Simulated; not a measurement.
## Electronic structure of ClH3O2Si···H2O in real space

Input

```
crystal:
  periodic: [false, false, false]
  atoms:
    - { symbol: Si, position_ang: [-0.103171, -0.194613, 0.080924] }
    - { symbol: Cl, position_ang: [-0.29762, -0.361581, 2.17747] }
    - { symbol: O, position_ang: [1.48741, -0.210447, -0.359881] }
    - { symbol: H, position_ang: [1.827075, -1.085001, -0.586255] }
    - { symbol: H, position_ang: [-0.795943, 1.00311, -0.377478] }
    - { symbol: O, position_ang: [-0.73014, -1.591531, -0.534095] }
    - { symbol: H, position_ang: [-1.482397, -2.00075, -0.096396] }
    - { symbol: O, position_ang: [1.291688, 2.124469, 1.069725] }
    - { symbol: H, position_ang: [1.97285, 1.572122, 0.657641] }
    - { symbol: H, position_ang: [1.192848, 1.723823, 1.961745] }
basis:
  gaussian: { orbitals: def2-SVP }
hamiltonian:
  xc: cam_b3lyp
relax:
  f_tol: 0.03
  max_steps: 50
output:
  orbitals: {}
```

Launched as:

```sh
dft run input.yaml --threads 4 --pin off --max-ram 5120MiB --backend cpu --events-out ev --progress --plain --runs-dir out
```

The fields are those of the run's last geometry, not of the input's.

These are results of an electronic-structure code, RKS CAM-B3LYP/def2-SVP, not measurements.

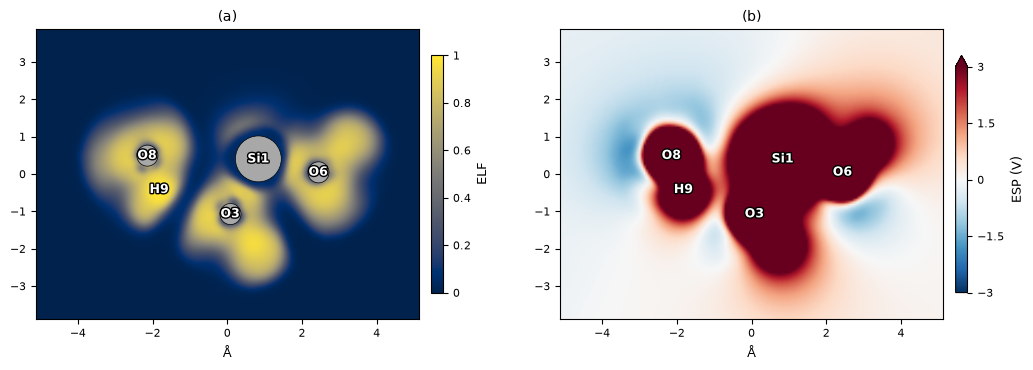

Figure 1. (a) electron localisation function; (b) electrostatic potential on the plane of atoms O3, Si1 and O6. Grey discs cover the atomic cores in the ELF map.

Read the bonding off the picture.

Answer.
- The section cuts through Si, O and H sites.
- O3···H9 (2.01 Å): the ELF dips to about 0.05 between them: by its geometry a hydrogen bond between the two molecules, with no shared pair.
- Si–O (1.65 Å): the ELF peaks at about 0.90 between the atoms (a polar covalent bond).
- O–H (0.97 Å): the ELF climbs to about 1 towards the hydrogen, as it does in any bond to H; an ordinary covalent bond to hydrogen.
- The ELF also peaks beside O3, O6 and O8, away from the bonds: lone-pair regions.
- Outside the dense part of the complex the potential is most negative (−1.8 V) near O8.

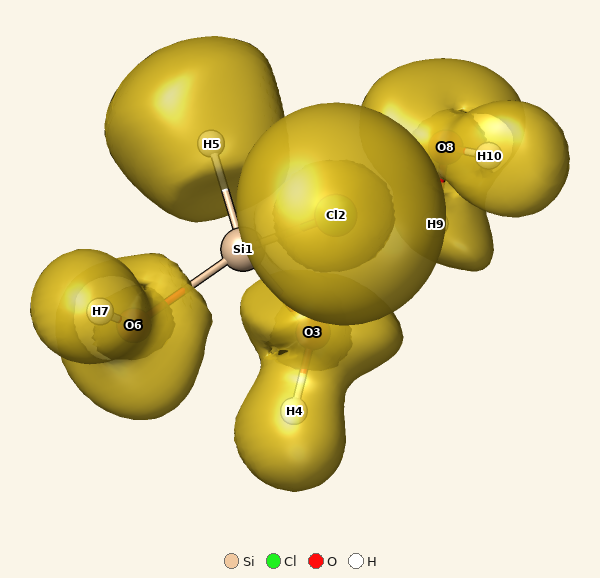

Figure 2. Isosurface of the ELF at 0.75 (yellow), seen at an oblique angle. Core shells and regions of very low density are left out.

Where are the electrons localised?

Answer. The ELF exceeds this value in one region around a hydrogen nucleus, one region on Cl in which the atom's valence shell and bonds are merged and three joined regions spread over several atoms (H, O), in which their bonds and any lone pairs are merged.

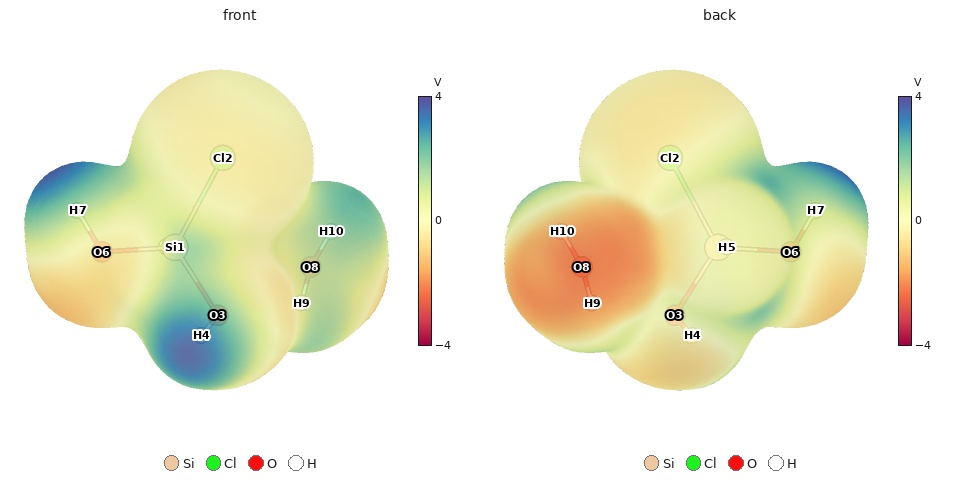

Figure 3. The molecular electrostatic potential painted on the density surface at 0.004 e/bohr³, seen from the front and from behind; red is negative and blue positive.

Where is the surface potential most negative and most positive?

Answer. The most negative region (about −2.2 V, or −51 kcal/mol for a unit charge) lies over O8, the most positive (about +3.6 V, or +83 kcal/mol for a unit charge) over H4 and H7. O8 is a likely acceptor of a hydrogen bond.

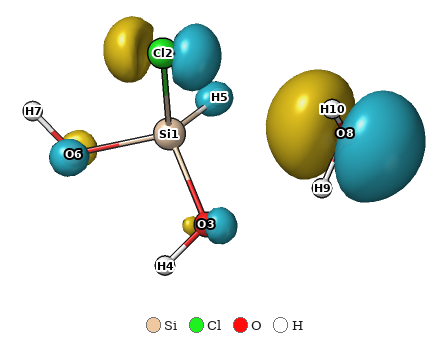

Figure 4. The HOMO at ±0.15 Å⁻³ᐟ² (yellow and cyan are the two phases), seen at a tilt.

Describe this orbital and give its energy.

Answer. It lies mainly on O8 (about 75 %) and Cl2 (about 10 %); largely a lone pair of O8. Its energy is −9.69 eV.

The CAM-B3LYP/def2-SVP relaxation behind this (10 atoms in its input) took 14 s (wall time) on 4 threads of Arm Neoverse V2, with a peak memory of 0.27 GiB. The host was shared, and the program was a development build.
